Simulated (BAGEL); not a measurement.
# CH3KO (SMILES C[O][K]) at HF/6-31G(d) (density fitting with qzvpp-jkfit, spherical functions)

What is the vertical ionisation energy of CH3KO at HF/6-31G* (density fitting with qzvpp-jkfit, spherical functions)? 

Program for the calculation: BAGEL 1.2.2.

5 further runs of the same task are left out: 2 that didn't finish, 3 set aside as unsound or not needed.

### Step 1. The molecule

CH3KO: 6 atoms, total charge 0, spin state singlet. SMILES: `C[O][K]`. The coordinates come from a PBE0-D4/def2-TZVP relaxation.

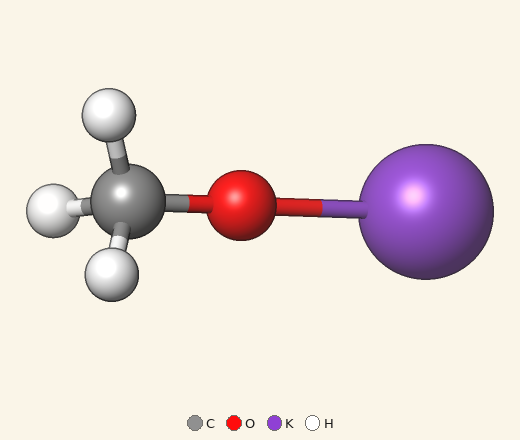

The structure, seen from a chosen angle (carbon grey, oxygen red, potassium purple, hydrogen white).

### Step 2. A single-point energy at HF/6-31G(d) (density fitting with qzvpp-jkfit, spherical functions)

Contents of input.json:

```json
{ "bagel": [

{
  "title": "molecule",
  "basis": "6-31gs.json",
  "df_basis": "qzvpp-jkfit",
  "angstrom": "true",
  "geometry": [
    { "atom": "C", "xyz": [   -0.197800,    0.538700,   -0.152900 ] },
    { "atom": "O", "xyz": [    0.264100,   -0.701400,    0.175000 ] },
    { "atom": "K", "xyz": [    1.019500,   -2.726600,    0.709800 ] },
    { "atom": "H", "xyz": [   -1.210700,    0.754900,    0.249300 ] },
    { "atom": "H", "xyz": [    0.445400,    1.364100,    0.220600 ] },
    { "atom": "H", "xyz": [   -0.278400,    0.706200,   -1.248300 ] }
  ]
},
{
  "title": "hf"
},
{
  "title": "print",
  "file": "orbitals.molden",
  "orbitals": "true"
}

]}
```

The basis set 6-31G* is read from a file made from the Basis Set Exchange's data (not shown).

Run with:

```console
BAGEL_NUM_THREADS=1 BAGEL input.json > input.out
```

Output:

```text
* using 1 threads per process

  ===============================================================
  ===============================================================

  *** Geometry ***

  { "atom" : "C", "xyz" : [     -0.373788,      1.017995,     -0.288939 ] },
  { "atom" : "O", "xyz" : [      0.499077,     -1.325454,      0.330702 ] },
  { "atom" : "K", "xyz" : [      1.926576,     -5.152527,      1.341328 ] },
  { "atom" : "H", "xyz" : [     -2.287891,      1.426554,      0.471109 ] },
  { "atom" : "H", "xyz" : [      0.841684,      2.577775,      0.416874 ] },
  { "atom" : "H", "xyz" : [     -0.526100,      1.334525,     -2.358945 ] },

  Number of auxiliary basis functions:      366

  Since a DF basis is specified, we compute 2- and 3-index integrals:
    o Being stored without compression. Storage requirement is 0.013 GB

  Number of basis functions:       66
  Number of electrons      :       36

    * METHOD: MOLECULE                             0.14

  *** RHF ***

  === Nuclear Repulsion ===
    94.4054668182

      * DIIS with orbital gradients will be used.

  === RHF iteration (6-31gs.json) ===
      0       -713.32854758          0.02681645           0.03
      1       -713.40305600          0.02512505           0.03
      2       -713.58671896          0.00149910           0.03
      3       -713.58777231          0.00029725           0.03
      4       -713.58781788          0.00010021           0.03
      5       -713.58782297          0.00003245           0.03
      6       -713.58782388          0.00000799           0.03
      7       -713.58782394          0.00000167           0.03
      8       -713.58782394          0.00000042           0.03
      9       -713.58782394          0.00000010           0.03
     10       -713.58782394          0.00000003           0.03
     11       -713.58782394          0.00000001           0.03
    * SCF iteration converged.

    * Permanent dipole moment:
           (   -1.120672,     3.004286,    -0.793292) a.u.

    * METHOD: HF                                   0.44

    * METHOD: PRINT                                0.01

  ===============================================================
```

Run time: 0.73 s. Hardware: 1 thread of Arm Neoverse V1, shared host.

### Step 3. The doublet cation at the same level

Changes to input.json since step 2:

```diff
@@ -6,3 +6,3 @@
   "df_basis": "qzvpp-jkfit",
-  "angstrom": "true",
+  "angstrom": true,
   "geometry": [
@@ -16,10 +16,4 @@
 },
-{
-  "title": "hf"
-},
-{
-  "title": "print",
-  "file": "orbitals.molden",
-  "orbitals": "true"
-}
+{ "title": "rohf", "charge": 1, "nopen": 1 },
+{ "title": "print", "file": "orbitals.molden", "orbitals": true }
```

The basis set 6-31G* is read from a file made from the Basis Set Exchange's data (not shown).

Run with:

```console
BAGEL_NUM_THREADS=1 BAGEL input.json > input.out
```

Output:

```text
* using 1 threads per process

  ===============================================================
  ===============================================================

  *** Geometry ***

  { "atom" : "C", "xyz" : [     -0.373788,      1.017995,     -0.288939 ] },
  { "atom" : "O", "xyz" : [      0.499077,     -1.325454,      0.330702 ] },
  { "atom" : "K", "xyz" : [      1.926576,     -5.152527,      1.341328 ] },
  { "atom" : "H", "xyz" : [     -2.287891,      1.426554,      0.471109 ] },
  { "atom" : "H", "xyz" : [      0.841684,      2.577775,      0.416874 ] },
  { "atom" : "H", "xyz" : [     -0.526100,      1.334525,     -2.358945 ] },

  Number of auxiliary basis functions:      366

  Since a DF basis is specified, we compute 2- and 3-index integrals:
    o Being stored without compression. Storage requirement is 0.013 GB

  Number of basis functions:       66
  Number of electrons      :       36

    * METHOD: MOLECULE                             0.14

  *** Open-shell HF ***

  === Nuclear Repulsion ===
    94.4054668182

      * DIIS with orbital gradients will be used.

  === ROHF iteration (6-31gs.json) ===
      0       -713.14252440          0.04627432           0.05
      1       -713.23582282          0.04099040           0.05
      2       -713.30604810          0.02846826           0.05
      3       -713.38058807          0.00521372           0.05
      4       -713.39194676          0.00195826           0.05
      5       -713.39428022          0.00050035           0.05
      6       -713.39479495          0.00011797           0.05
      7       -713.39480854          0.00004999           0.05
      8       -713.39479436          0.00001949           0.05
      9       -713.39480642          0.00000397           0.05
     10       -713.39480415          0.00000214           0.05
     11       -713.39480462          0.00000135           0.05
     12       -713.39480456          0.00000054           0.05
     13       -713.39480458          0.00000017           0.05
     14       -713.39480456          0.00000007           0.05
     15       -713.39480456          0.00000003           0.05
     16       -713.39480457          0.00000001           0.05
     17       -713.39480457          0.00000001           0.05
    * SCF iteration converged.

    * S^2 (ROHF) is 0.7500

    * Permanent dipole moment:
           (   -0.456936,     1.202018,    -0.257307) a.u.

    * METHOD: ROHF                                 1.08

    * METHOD: PRINT                                0.01

  ===============================================================
```

Wall time 1.4 s (1 thread of Arm Neoverse V1, shared host).

### Step 4. What came out

At HF/6-31G* (density fitting with qzvpp-jkfit, spherical functions):

| quantity | value |
| --- | --- |
| singlet CH3KO: total energy | -713.58782 Eh |
| singlet CH3KO: dipole moment | 8.40 D |
| singlet CH3KO: HOMO energy | -7.91 eV |
| singlet CH3KO: LUMO energy | -0.07 eV |
| singlet CH3KO: HOMO–LUMO gap | 7.84 eV |
| doublet cation: total energy | -713.39480 Eh |
| doublet cation: ⟨S²⟩ | 0.750 |
| vertical ionisation energy (to the doublet cation) | 5.252 eV |

The vertical ionisation energy comes to 5.25 eV (507 kJ/mol). The negative HOMO energy of the first species, 7.91 eV, lies 2.66 eV above that difference.
